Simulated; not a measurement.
# H₃OSi···NH₃ (doublet): what the fields show

Input

```
crystal:
  periodic: [false, false, false]
  atoms:
    - { symbol: Si, position_ang: [0.0, 0.0, 0.0] }
    - { symbol: H, position_ang: [0.0, 0.0, 1.71] }
    - { symbol: O, position_ang: [1.5842, 0.0, -0.5594] }
    - { symbol: H, position_ang: [1.9006, -0.9521, -0.6761] }
    - { symbol: H, position_ang: [-0.6877, 1.1914, -0.4862] }
    - { symbol: H, position_ang: [-0.6877, -1.1914, -0.4862] }
    - { symbol: "N", position_ang: [0.0, 0.0, 3.07] }
    - { symbol: H, position_ang: [-0.496, -0.7725, 3.6] }
    - { symbol: H, position_ang: [0.496, 0.7725, 3.6] }
magnetization:
  spin_polarized: true
  initial_magnetization: 1
basis:
  gaussian: { orbitals: "6-31G*" }
hamiltonian:
  xc: b3lyp
  dispersion: d4
relax:
  f_tol: 0.15
  max_steps: 25
  restrain:
    - { distance: [1, 6], at: 1.06, k: 30.0 }
    - { distance: [0, 1], at: 2.66, k: 30.0 }
output:
  orbitals: {}
```

Command:

```sh
dft run input.yaml --threads 1 --pin off --max-ram 2048MiB --backend cpu --events-out ev --progress --plain --runs-dir out
```

The fields are those of the run's last geometry, not of the input's.

Not at a stationary point (largest force 0.6 eV/Å).

These are results of UKS B3LYP-D4/6-31G*, not measurements.

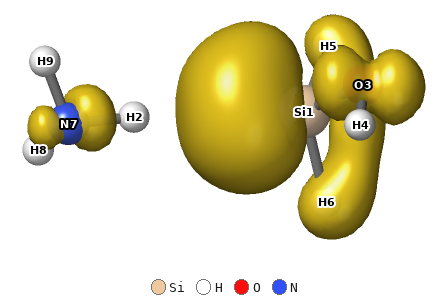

Figure 1. Isosurfaces of the spin density at +0.02 (yellow) and −0.02 e/Å³ (cyan), seen from one side.

> Describe the spin distribution.

The unpaired spin (1 electron) lies mostly on Si1 (about 0.7) and O3 (about 0.1), in electrons by Hirshfeld's partition.

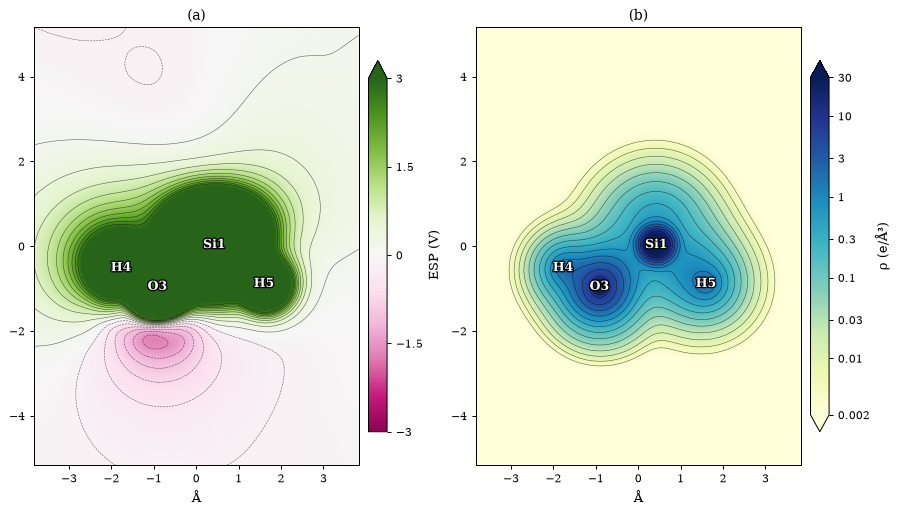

Figure 2. (a) electrostatic potential; (b) electron density on the plane of atoms O3, Si1 and H5.

> Interpret the plot.

The plane passes through Si, O and H nuclei. Si–O (1.67 Å): ρ is about 1.1 e/Å³ halfway. O–H (0.97 Å): ρ at the midpoint is about 3.6 e/Å³. Si–H (1.49 Å): the density is about 0.78 e/Å³ at the midpoint. Outside the dense part of the complex the potential is most negative (−1.7 V) near O3.

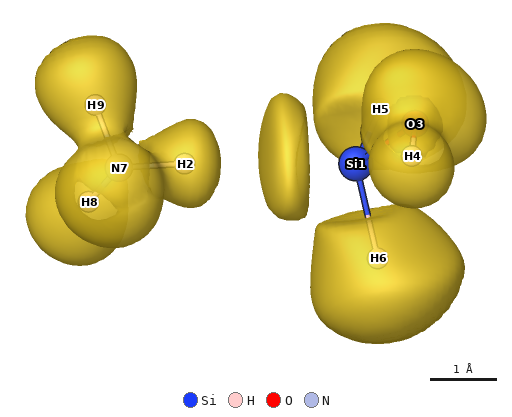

Figure 3. Isosurface of the ELF at 0.75 (yellow), seen from one side. Core shells and regions of very low density are left out.

> Identify the bonds, lone pairs and shells in this picture.

The surface consists of two regions around hydrogen nuclei, one lobe on Si, pointing away from the bonds (non-bonding electrons), one joined region spread over several atoms (H, N), in which their bonds and any lone pairs are merged and one joined region spread over several atoms (H, O), in which their bonds and any lone pairs are merged.


Si1···H2 (2.66 Å): the ELF dips to about 0.10 between them. Si–O (1.67 Å): the ELF peaks at about 0.85 between the atoms: a polar covalent bond.

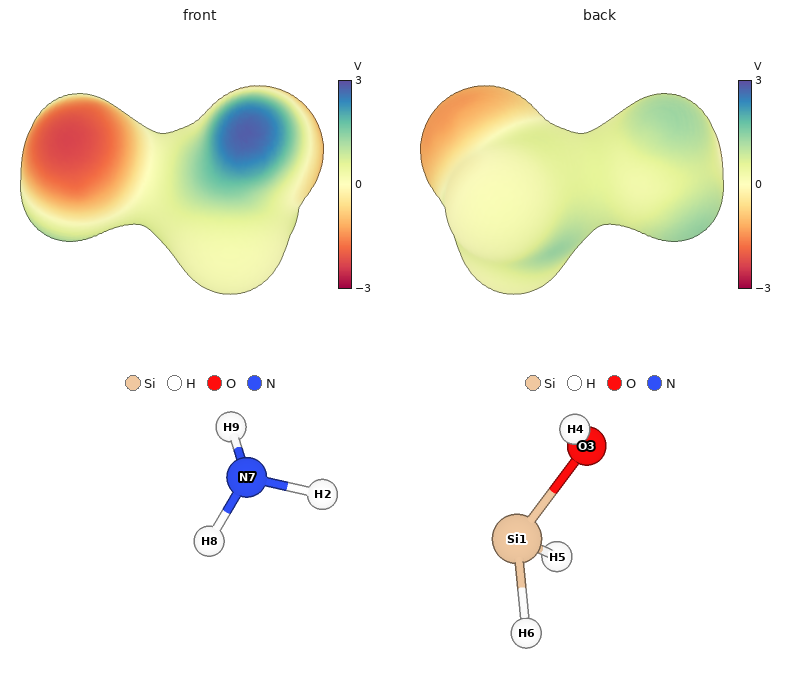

Figure 4. The electrostatic potential painted on the density surface at 0.002 e/bohr³, seen from the front and from behind; red is negative and blue positive. The bare structure is drawn below in the same view.

> Describe the electrostatic potential map.

The most negative region (about −2.3 V, or −53 kcal/mol for a unit charge) lies over N7, the most positive (about +2.8 V, or +65 kcal/mol for a unit charge) over H4. N7 is a likely acceptor of a hydrogen bond.

The B3LYP-D4/6-31G* relaxation behind this (9 atoms in its input) needed 32 s of wall time on one thread of Arm Neoverse V1, with a peak memory of 0.15 GiB. The host was shared, so the time is rough. The program was a development build.
